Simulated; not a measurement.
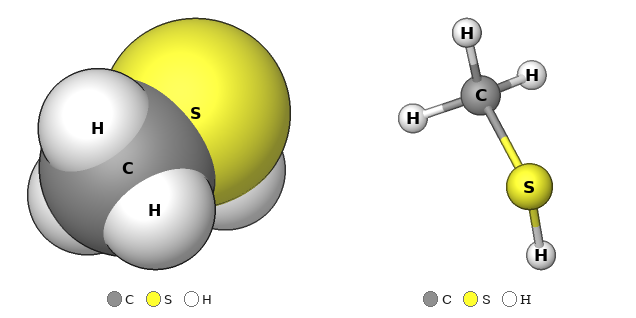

Two views of one molecule.

The geometry was computed by an optimisation with PBE0-D4/def2-TZVP. No frequency run is at hand to confirm it as a minimum.

Give the formula.

CH₄S, 6 atoms: 1 carbon, 4 hydrogen and 1 sulfur.

Which point group does it belong to?

Cs.

Timing: the PBE0-D4/def2-TZVP relaxation behind this needed 2.3 s on one NVIDIA H100 GPU, with 6 threads (processor not recorded). Shared GPU; development build.
